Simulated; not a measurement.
# KMgPd3: from a guess to a relaxed structure

Where does this trial cell of KMgPd3 go when cell and atoms are let free?

Method: DFT PBE, scalar-relativistic, plane waves, PAW.

1 further run of the same task is left out (it didn't finish).

### Step 1. Starting point

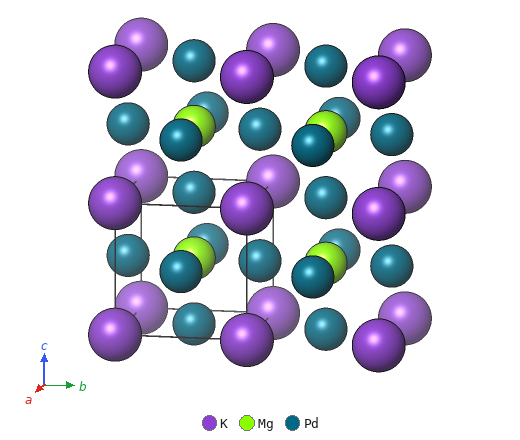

The starting structure, seen slightly off an axis (potassium purple, magnesium green, palladium blue). 1×2×2 cells are drawn. Atoms on the faces are drawn again on the opposite ones.

As a file:

```cif
data_structure
_symmetry_space_group_name_H-M 'P 1'
_symmetry_Int_Tables_number 1
_cell_length_a 4.7754
_cell_length_b 4.7754
_cell_length_c 4.7754
_cell_angle_alpha 90.000
_cell_angle_beta 90.000
_cell_angle_gamma 90.000
_cell_volume 108.90
loop_
_atom_site_label
_atom_site_type_symbol
_atom_site_fract_x
_atom_site_fract_y
_atom_site_fract_z
_atom_site_occupancy
K1 K 0.00000 0.00000 0.00000 1
Mg1 Mg 0.50000 0.50000 0.50000 1
Pd1 Pd 0.00000 0.50000 0.50000 1
Pd2 Pd 0.50000 0.00000 0.50000 1
Pd3 Pd 0.50000 0.50000 0.00000 1
```

Recipe of the guess: random cell by space group and Wyckoff sites (Pm-3m, No. 221). The dimensions are guesses.

### Step 2. Probe: one point on a coarse mesh

File input.yaml:

```yaml
crystal:
  lattice:
    - [4.77537992, 0.0, 0.0]
    - [0.0, 4.77537992, 0.0]
    - [0.0, 0.0, 4.77537992]
  atoms:
    - { symbol: K, position: [0.0, 0.0, 0.0] }
    - { symbol: Mg, position: [0.5, 0.5, 0.5] }
    - { symbol: Pd, position: [0.0, 0.5, 0.5] }
    - { symbol: Pd, position: [0.5, 0.0, 0.5] }
    - { symbol: Pd, position: [0.5, 0.5, 0.0] }
basis:
  ecutwfc: 420
kpoints:
  mp_grid: { grid: [4, 4, 4] }
hamiltonian:
  xc: pbe
scf:
  occupations: { method: gaussian, width: 0.1 }
  lower_state_search: "off"
output:
  forces: true
  stress: true
  eigenvalues: true
```

Started as:

```bash
dft run input.yaml --threads 1 --pin off --max-ram 2560MiB --backend cpu --events-out ev --progress --plain --runs-dir out
```

The program printed (excerpt; [...] marks lines left out):

```text
[...]
SCF converged after 7 iterations
Free energy (F): -24379.128764 eV
[...]
E sigma→0 (E₀):  -24379.127106 eV
Entropy (-TS):   -0.003315 eV (-0.663 meV/atom)
Fermi energy:    9.780169 eV
[...]
--- Forces (eV/Å), atoms counted from 1 ---
  atom   1  K     -0.00000000    -0.00000000    -0.00000000
  atom   2  Mg     0.00000000    -0.00000000    -0.00000000
  atom   3  Pd     0.00000000     0.00000000     0.00000000
  atom   4  Pd     0.00000000    -0.00000000     0.00000000
  atom   5  Pd     0.00000000    -0.00000000    -0.00000000
[...]
--- Stress (GPa, compression-positive) ---
        2.996577       0.000000       0.000000
        0.000000       2.996577       0.000000
       -0.000000       0.000000       2.996577
  P = ⅓ Tr σ = 2.9966 GPa (29.966 kbar)
--- Band table (eV; the first three rows and the last of 10) ---
[...]
```

It took 2.2 s on 1 thread of Arm Neoverse V2, shared host; peak memory 0.35 GiB.

From the probe: pressure 3.0 GPa, largest force 0.00 eV/Å, gap on this mesh none (metal). A guess like this is first relaxed loosely on the coarse mesh.

### Step 3. Rough relaxation on the coarse mesh

input.yaml, as its differences from that of step 2:

```diff
@@ -24 +24,6 @@
   eigenvalues: true
+relax:
+  adjacent_minimum: "off"
+  f_tol: 0.04
+  max_steps: 70
+  cell: { stress_tol: 0.4 }
```

Started as:

```bash
dft run input.yaml --threads 1 --pin off --max-ram 2560MiB --backend cpu --events-out ev --progress --plain --runs-dir out
```

The program printed:

```text
Warning: RAYON_NUM_THREADS=1 ignored (pool sized by the plan → 1); use --threads N
Engine: dft, aarch64-unknown-linux-gnu
Pseudopotentials: kind: paw
Pseudopotential: K, paw, valence charge 9, recommended cutoff 420 eV (normal), K.paw
Pseudopotential: Mg, paw, valence charge 10, recommended cutoff 420 eV (normal), Mg.paw
Pseudopotential: Pd, paw, valence charge 18, recommended cutoff 420 eV (normal), Pd.paw
Functional definition: PBE
  parameter kappa = 0.804
  parameter beta = 0.06672455060314922
  exchange = pbe_x(kappa = kappa, mu = beta*pi^2/3)
  correlation = pbe_c(beta = beta)
Crystal: 5 atoms, lattice volume = 108.899 Å³
Basis set: ecut = 420 eV, 2103 PW (Γ), exchange–correlation on 64×64×64 points (8 copies of the dense FFT grid, shifted against one another)
Bands: 44, of which v1, the nominal top of the filled ones, is band 37 counted from 1 (36 counted from 0)
Symmetry: 48 space group operations
Space group: Pm-3m (ITA 221), of the structure as read, at distance tolerance 4.8e-5 Å
k-points: 10 of 64
Non-local potential: K, projectors of the file, l = 0: 3, l = 1: 2, l = 2: 2
Non-local potential: Mg, projectors of the file, l = 0: 3, l = 1: 2, l = 2: 1
Non-local potential: Pd, projectors of the file, l = 0: 2, l = 1: 2, l = 2: 2, l = 3: 1
PAW form: soft (Blöchl's): semilocal exchange-correlation on the pseudo side does not see the compensation charge
PAW one-centre angular grid: K, 110 points (default); XC on 64 Gauss nodes
PAW one-centre angular grid: Mg, 110 points (default); XC on 64 Gauss nodes
PAW one-centre angular grid: Pd, 590 points (default); XC on 64 Gauss nodes
Initial density: superposition of atomic densities (neutral atoms: chi_scale 0, normalization atom), corrected by the library's trained network
Initial wavefunctions: pseudopotential atomic-orbital guess
Functional: x = pbe(κ = 0.804, μ = 0.2195149727645171), c = pbe(β = 0.06672455060314922)
SCF iter   1: F=—  HF=-24379.132035 eV  |F-HF|=—  |Δ(HF+E_count)|=         —  Δρ=2.53e-3  dr2=1.03e-2  ethr=1.77e-3  ⟨swp⟩=7.0  Hψ=1768  notcnv=0  defer=1
preconditioner: auto → Resta (q_TF=auto, 2.552 Å⁻¹)  ε∞=8.8  [insulator: Δε(μ)=0.364 eV  Ē_g=7.957 eV  σ=0.100 eV  W_gap=0.83  n_scr=26 (ndim 8)  ℏωp=22.2 eV  f_vac=0.006  D(μ)=0.66/eV (n_scr^D=0)  ε∞_Penn≈8.8]
SCF iter   2: F=—  HF=-24379.130641 eV  |F-HF|=—  |Δ(HF+E_count)|=   1.39e-3  Δρ=1.40e-3  dr2=4.67e-3  ethr=1.41e-5  ⟨swp⟩=2.0  Hψ=570  notcnv=0  defer=1
SCF iter   3: F=—  HF=-24379.129215 eV  |F-HF|=—  |Δ(HF+E_count)|=   1.43e-3  Δρ=4.36e-4  dr2=5.28e-4  ethr=6.39e-6  ⟨swp⟩=2.0  Hψ=547  notcnv=0  defer=1
SCF iter   4: F=—  HF=-24379.129019 eV  |F-HF|=—  |Δ(HF+E_count)|=   1.96e-4  Δρ=1.48e-4  dr2=4.12e-5  ethr=7.23e-7  ⟨swp⟩=2.0  Hψ=546  notcnv=0  defer=1
SCF iter   5: F=—  HF=-24379.128765 eV  |F-HF|=—  |Δ(HF+E_count)|=   2.55e-4  Δρ=5.13e-5  dr2=5.20e-6  ethr=5.64e-8  ⟨swp⟩=2.2  Hψ=587  notcnv=0  defer=1
SCF iter   6: F=—  HF=-24379.128764 eV  |F-HF|=—  |Δ(HF+E_count)|=   8.14e-7  Δρ=1.79e-5  dr2=5.97e-7  ethr=7.13e-9  ⟨swp⟩=2.0  Hψ=694  notcnv=0  defer=1
SCF iter   7: F=-24379.128764 eV  HF=-24379.128764 eV  |F-HF|=9.00e-9  |Δ(HF+E_count)|=   1.47e-7  Δρ=4.99e-6  dr2=2.47e-8  ethr=1.37e-10  ⟨swp⟩=9.4  Hψ=1892  notcnv=0
SCF 1 converged in 7 iterations: F = -24379.128764 eV  dr2 = 2.47e-8
relax step   1: F+E_penalty+E_count = -24379.12876356 eV  Δ(F+E_penalty+E_count) = +0.000e0 eV  max|allowed force component| = 7.620e-29 eV/Å  Δτ_max = 0.0000 Å  P = +2.997 GPa  Ω = 108.899 Å³  (7 SCF iters, dr2 threshold 1.00e-7 eV, accepted)
Crystal: 5 atoms, lattice volume = 113.040 Å³
Basis set: ecut = 420 eV, 2205 PW (Γ), exchange–correlation on 64×64×64 points (8 copies of the dense FFT grid, shifted against one another)
Initial density: handed on by an earlier stage of this run
Initial wavefunctions: those handed on with the density
iter 1 solved again at ethr=5.61e-5 eV; its pass at ethr=3.10e-3 eV (dr2=4.09e-2 eV) is discarded
SCF iter   1: F=—  HF=-24379.190726 eV  |F-HF|=—  |Δ(HF+E_count)|=         —  Δρ=4.77e-3  dr2=4.12e-2  ethr=5.61e-5  ⟨swp⟩=1.3  Hψ=2225  notcnv=0
preconditioner: auto → Resta (q_TF=auto, 2.537 Å⁻¹)  ε∞=8.8  [insulator: Δε(μ)=0.366 eV  Ē_g=7.834 eV  σ=0.100 eV  W_gap=0.83  n_scr=26 (ndim 8)  ℏωp=21.8 eV  f_vac=0.005  D(μ)=0.66/eV (n_scr^D=0)  ε∞_Penn≈8.8]
SCF iter   2: F=—  HF=-24379.183299 eV  |F-HF|=—  |Δ(HF+E_count)|=   7.43e-3  Δρ=2.04e-3  dr2=8.48e-3  ethr=5.61e-5  ⟨swp⟩=1.3  Hψ=443  notcnv=0
SCF iter   3: F=—  HF=-24379.181287 eV  |F-HF|=—  |Δ(HF+E_count)|=   2.01e-3  Δρ=5.98e-4  dr2=9.01e-4  ethr=1.16e-5  ⟨swp⟩=2.0  Hψ=540  notcnv=0
SCF iter   4: F=—  HF=-24379.181030 eV  |F-HF|=—  |Δ(HF+E_count)|=   2.57e-4  Δρ=1.66e-4  dr2=7.03e-5  ethr=1.23e-6  ⟨swp⟩=2.0  Hψ=591  notcnv=0
SCF iter   5: F=—  HF=-24379.180668 eV  |F-HF|=—  |Δ(HF+E_count)|=   3.62e-4  Δρ=4.55e-5  dr2=4.79e-6  ethr=9.64e-8  ⟨swp⟩=2.0  Hψ=617  notcnv=0
SCF iter   6: F=-24379.180667 eV  HF=-24379.180667 eV  |F-HF|=3.06e-8  |Δ(HF+E_count)|=   5.06e-7  Δρ=1.05e-5  dr2=1.22e-7  ethr=6.85e-10  ⟨swp⟩=6.9  Hψ=1769  notcnv=0
SCF 2 converged in 6 iterations: F = -24379.180667 eV  dr2 = 1.22e-7
relax step   2: F+E_penalty+E_count = -24379.18066742 eV  Δ(F+E_penalty+E_count) = -5.190e-2 eV  max|allowed force component| = 8.309e-30 eV/Å  Δτ_max = 0.0000 Å  P = +1.140 GPa  Ω = 113.040 Å³  energy of the carried Pulay correction = -7.409e-4 eV  (6 SCF iters, dr2 threshold 5.00e-7 eV, accepted)
Crystal: 5 atoms, lattice volume = 115.744 Å³
Basis set: ecut = 420 eV, 2301 PW (Γ), exchange–correlation on 64×64×64 points (8 copies of the dense FFT grid, shifted against one another)
iter 1 solved again at ethr=2.30e-5 eV; its pass at ethr=3.10e-3 eV (dr2=1.68e-2 eV) is discarded
SCF iter   1: F=—  HF=-24379.195073 eV  |F-HF|=—  |Δ(HF+E_count)|=         —  Δρ=3.04e-3  dr2=1.73e-2  ethr=2.30e-5  ⟨swp⟩=1.5  Hψ=1943  notcnv=0
preconditioner: auto → Resta (q_TF=auto, 2.527 Å⁻¹)  ε∞=8.8  [insulator: Δε(μ)=0.363 eV  Ē_g=7.726 eV  σ=0.100 eV  W_gap=0.83  n_scr=26 (ndim 8)  ℏωp=21.6 eV  f_vac=0.008  D(μ)=0.66/eV (n_scr^D=0)  ε∞_Penn≈8.8]
SCF iter   2: F=—  HF=-24379.191967 eV  |F-HF|=—  |Δ(HF+E_count)|=   3.11e-3  Δρ=1.31e-3  dr2=3.64e-3  ethr=2.30e-5  ⟨swp⟩=1.4  Hψ=460  notcnv=0
SCF iter   3: F=—  HF=-24379.191127 eV  |F-HF|=—  |Δ(HF+E_count)|=   8.40e-4  Δρ=3.72e-4  dr2=3.55e-4  ethr=4.99e-6  ⟨swp⟩=2.1  Hψ=560  notcnv=0
SCF iter   4: F=—  HF=-24379.190624 eV  |F-HF|=—  |Δ(HF+E_count)|=   5.02e-4  Δρ=1.01e-4  dr2=2.95e-5  ethr=4.86e-7  ⟨swp⟩=2.0  Hψ=601  notcnv=0
SCF iter   5: F=—  HF=-24379.190616 eV  |F-HF|=—  |Δ(HF+E_count)|=   8.17e-6  Δρ=2.98e-5  dr2=1.96e-6  ethr=4.04e-8  ⟨swp⟩=2.0  Hψ=623  notcnv=0
SCF iter   6: F=-24379.190616 eV  HF=-24379.190616 eV  |F-HF|=8.08e-8  |Δ(HF+E_count)|=   2.20e-7  Δρ=9.81e-6  dr2=1.02e-7  ethr=6.85e-10  ⟨swp⟩=6.1  Hψ=1711  notcnv=0
SCF 3 converged in 6 iterations: F = -24379.190616 eV  dr2 = 1.02e-7
relax step   3: F+E_penalty+E_count = -24379.19061560 eV  Δ(F+E_penalty+E_count) = -9.948e-3 eV  max|allowed force component| = 1.210e-29 eV/Å  Δτ_max = 0.0000 Å  P = +0.117 GPa  Ω = 115.744 Å³  energy of the carried Pulay correction = -1.210e-3 eV  (6 SCF iters, dr2 threshold 5.00e-7 eV, accepted)
Basis set: ecut = 420 eV, 2301 PW (Γ), exchange–correlation on 72×72×72 points (8 copies of the dense FFT grid, shifted against one another)
Initial wavefunctions: pseudopotential atomic-orbital guess (no wavefunctions were taken with the density)
iter 1 solved again at ethr=1.10e-7 eV; its pass at ethr=3.10e-3 eV (dr2=8.06e-5 eV) is discarded
SCF iter   1: F=—  HF=-24379.190458 eV  |F-HF|=—  |Δ(HF+E_count)|=         —  Δρ=2.60e-4  dr2=2.78e-6  ethr=1.10e-7  ⟨swp⟩=3.0  Hψ=2886  notcnv=0
preconditioner: auto → Resta (q_TF=auto, 2.527 Å⁻¹)  ε∞=8.8  [insulator: Δε(μ)=0.359 eV  Ē_g=7.703 eV  σ=0.100 eV  W_gap=0.83  n_scr=26 (ndim 8)  ℏωp=21.6 eV  f_vac=0.012  D(μ)=0.66/eV (n_scr^D=0)  ε∞_Penn≈8.8]
SCF iter   2: F=—  HF=-24379.191243 eV  |F-HF|=—  |Δ(HF+E_count)|=   7.85e-4  Δρ=1.32e-4  dr2=7.25e-7  ethr=3.81e-9  ⟨swp⟩=2.0  Hψ=748  notcnv=0
SCF iter   3: F=—  HF=-24379.191483 eV  |F-HF|=—  |Δ(HF+E_count)|=   2.40e-4  Δρ=8.04e-6  dr2=3.51e-8  ethr=9.92e-10  ⟨swp⟩=2.0  Hψ=620  notcnv=0
SCF iter   4: F=—  HF=-24379.191484 eV  |F-HF|=—  |Δ(HF+E_count)|=   4.85e-7  Δρ=2.87e-6  dr2=4.55e-9  ethr=4.81e-11  ⟨swp⟩=2.3  Hψ=654  notcnv=0
SCF iter   5: F=-24379.191484 eV  HF=-24379.191484 eV  |F-HF|=8.51e-10  |Δ(HF+E_count)|=   3.64e-8  Δρ=8.60e-7  dr2=1.08e-9  ethr=4.38e-12  ⟨swp⟩=5.6  Hψ=1515  notcnv=0
SCF 4 converged in 5 iterations: F = -24379.191484 eV  dr2 = 1.08e-9
relax step   4: F+E_penalty+E_count = -24379.19148393 eV  Δ(F+E_penalty+E_count) = -8.683e-4 eV  max|allowed force component| = 1.935e-29 eV/Å  Δτ_max = 0.0000 Å  P = +0.103 GPa  Ω = 115.744 Å³  stress off target by 1.03e-1 GPa  SCF on the basis re-selected at this cell (its energy is not comparable with the rows above)  (5 SCF iters)
basis re-selected at this cell: Δ(F+E_penalty+E_count) = -8.683e-4 eV, ΔP = -0.013 GPa vs the last step (what re-selecting the basis moved, of the pressure what is left beyond the Pulay correction that the steps carried, after the strain that the cell walked since its last selection, with what the two solves' SCF thresholds leave and, on support functions, any second-order correction that the steps lacked; it is no measure of the basis error at this ecutwfc). The dense FFT grid was sized anew with the basis: this SCF ran on 36×36×36 points, the steps before it on 32×32×32, so part of this shift can come from that change (see relax.cell in the input reference). This SCF's stress stands 1.03e-1 GPa from its target on what of the cell is left free (relax.cell.stress_tol is 4.00e-1 GPa) and its largest allowed force component is 1.94e-29 eV/Å (relax.f_tol is 4.00e-2 eV/Å): within both
SCF converged after 5 iterations
Free energy (F): -24379.191484 eV
Harris-Foulkes:  -24379.191484 eV  (|F-HF|=8.51e-10)
Internal energy: -24379.188169 eV  (E = F + TS)
E sigma→0 (E₀):  -24379.189826 eV
Entropy (-TS):   -0.003315 eV (-0.663 meV/atom)
Fermi energy:    8.961074 eV
--- Per-component energies (eV) ---
  E_band       = -1325.339042
  E_kinetic    = 1881.152799
  E_local      = -10553.364787  (includes V_loc(G=0)·N_el)
  E_nonlocal   = 766.362088
  E_hartree    = 4233.675759
  E_xc         = -667.550088
  E_vxc        = -833.088771  (∫ρ·V_xc dr)
  E_paw        = -12330.560075  (= ΣΔE_a)
  E_vpaw       = -1053.754391  (= ΣTr[D̂ρ^β])
  E_aug_tail   = 0.000575  (compensation charges beyond the density's cutoff)
  E_ewald      = -7708.904440
  E_smearing   = -0.003315  (= −TS)
  E_closure    = 0.000000  (closes the sum)
  Σ components = -24379.191484   (vs F -24379.191484, Δ=0.00e0)
--- Forces (eV/Å), atoms counted from 1 ---
  atom   1  K      0.00000000    -0.00000000    -0.00000000
  atom   2  Mg    -0.00000000     0.00000000     0.00000000
  atom   3  Pd    -0.00000000     0.00000000     0.00000000
  atom   4  Pd     0.00000000     0.00000000    -0.00000000
  atom   5  Pd    -0.00000000    -0.00000000    -0.00000000
  max |Σ_I F_I| component: 4.00e-29 eV/Å
--- Stress (GPa, compression-positive) ---
        0.103404      -0.000000      -0.000000
       -0.000000       0.103404      -0.000000
        0.000000      -0.000000       0.103404
  P = ⅓ Tr σ = 0.1034 GPa (1.034 kbar)
--- Band table (eV; the first three rows and the last of 10) ---
  k-point 0: bands = ["-74.3106", "-74.3084", "-74.3084", "-65.6302", "-40.3221", "-40.3221", "-40.3221", "-39.9803", "-39.9803", "-39.9803", "-39.9781", "-39.9781", "-39.9781", "-32.3880", "-32.3880", "-32.3880", "-20.5186", "-4.0445", "-4.0445", "-4.0445", "3.6297", "6.2230", "6.2230", "6.2230", "6.2253", "6.7936", "6.7936", "7.2290", "7.2290", "7.6399", "7.6399", "7.6399", "8.0842", "8.0842", "8.0842", "8.2728", "10.6736", "10.6736", "10.6736", "12.1483", "12.1483", "16.4643", "17.0295", "17.0295"]
  k-point 1: bands = ["-74.3103", "-74.3087", "-74.3084", "-65.6303", "-40.3220", "-40.3220", "-40.3197", "-39.9805", "-39.9800", "-39.9800", "-39.9785", "-39.9785", "-39.9781", "-32.3925", "-32.3881", "-32.3881", "-20.5179", "-4.0688", "-4.0451", "-4.0451", "3.9832", "6.2709", "6.3914", "6.3914", "6.4672", "6.8697", "6.9746", "6.9960", "7.2382", "7.5570", "7.5570", "7.5823", "7.7230", "7.7230", "8.0844", "8.1321", "8.8927", "11.2739", "11.2739", "12.3466", "13.8797", "14.9922", "15.6342", "15.6342"]
  k-point 2: bands = ["-74.3099", "-74.3091", "-74.3084", "-65.6304", "-40.3219", "-40.3219", "-40.3173", "-39.9808", "-39.9793", "-39.9793", "-39.9792", "-39.9792", "-39.9782", "-32.3969", "-32.3882", "-32.3882", "-20.5173", "-4.0929", "-4.0457", "-4.0457", "4.4973", "6.3233", "6.5072", "6.8242", "6.8745", "6.8745", "6.8841", "6.8841", "7.0846", "7.2316", "7.3138", "7.5201", "7.6682", "7.7135", "7.7135", "7.8938", "8.0847", "11.8795", "11.8795", "12.8272", "13.6281", "15.0309", "15.0309", "15.3570"]
  k-point 9: bands = ["-74.3091", "-74.3091", "-74.3091", "-65.6308", "-40.3343", "-40.3088", "-40.3088", "-39.9878", "-39.9878", "-39.9878", "-39.9710", "-39.9710", "-39.9710", "-32.3972", "-32.3972", "-32.3972", "-20.5157", "-4.0719", "-4.0719", "-4.0719", "5.6115", "5.6115", "5.6115", "6.8026", "7.1000", "7.1000", "7.1000", "7.1363", "7.1363", "7.1363", "7.6129", "7.8463", "7.8463", "8.1253", "8.1253", "8.1253", "10.3615", "10.3615", "10.3615", "10.8146", "10.8146", "10.8146", "16.2657", "17.6047"]
--- Relaxed structure (3 steps of the walk, 3 accepted, 1 SCFs on fresh bases) ---
  F+E_penalty+E_count = -24379.19148393 eV   max|allowed force component| = 1.935e-29 eV/Å   (the final SCF, on the basis selected at the relaxed cell)
  cell:  # Å, volume = 115.7438 Å³
    - [4.873405654839296, 6.426035784495171e-34, 5.135813185032629e-34]
    - [6.426035784495171e-34, 4.873405654839296, 0.0]
    - [6.419766481290786e-34, 0.0, 4.873405654839296]
  atoms:
    - { symbol: K, position: [9.03232973505428e-36, 1.2078115342376267e-37, -7.351896297443333e-38] }
    - { symbol: Mg, position: [0.5, 0.5, 0.5] }
    - { symbol: Pd, position: [-2.940758518177705e-36, 0.5, 0.5] }
    - { symbol: Pd, position: [0.5, 2.7832178816724745e-37, 0.5] }
    - { symbol: Pd, position: [0.5, 0.5, -9.977573544697998e-38] }
```

Wall time 10 s (1 thread of Arm Neoverse V2, shared host); peak memory 0.38 GiB.

The steps of the relaxation:

```csv
step,E - E(step 1) (eV/cell),largest force component (eV/Å),pressure (GPa),volume (Å³)
1,0.0000,0.0000,3.00,108.90
2,-0.0519,0.0000,1.14,113.04
3,-0.0619,0.0000,0.12,115.74
4,-0.0627,0.0000,0.10,115.74
```

Step 1 is the start. Step 4 repeats the geometry before it on a plane-wave basis chosen anew for that cell, so its energy need not be comparable with the rows above.

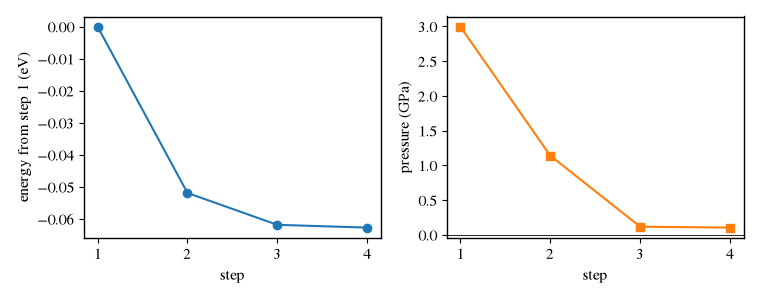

Energy and pressure along the relaxation.

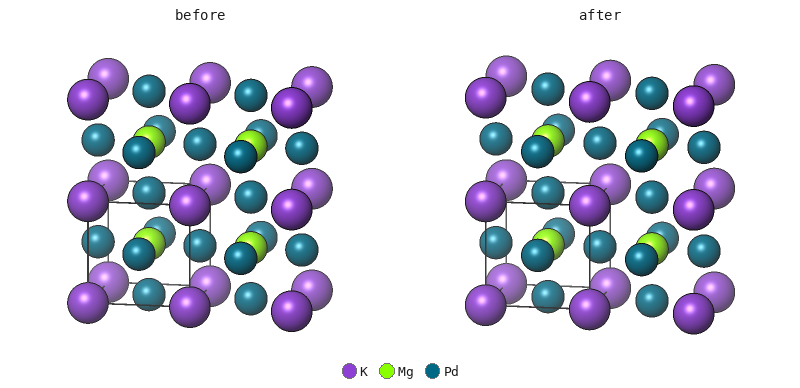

The structure before (left) and after (right) the relaxation, drawn at the same scale.

|  | before | after | change |
| --- | --- | --- | --- |
| a (Å) | 4.775 | 4.873 | +2.1 % |
| b (Å) | 4.775 | 4.873 | +2.1 % |
| c (Å) | 4.775 | 4.873 | +2.1 % |
| volume (Å³/atom) | 21.78 | 23.15 | +6.3 % |
| shortest distance (Å) | 2.388 | 2.437 | +2.1 % |
| space group (0.01 Å) | Pm-3m | Pm-3m | same |

The run keeps the 48 symmetry operations of the start, so it could not have lowered the symmetry.

[end of part 1 of 2]
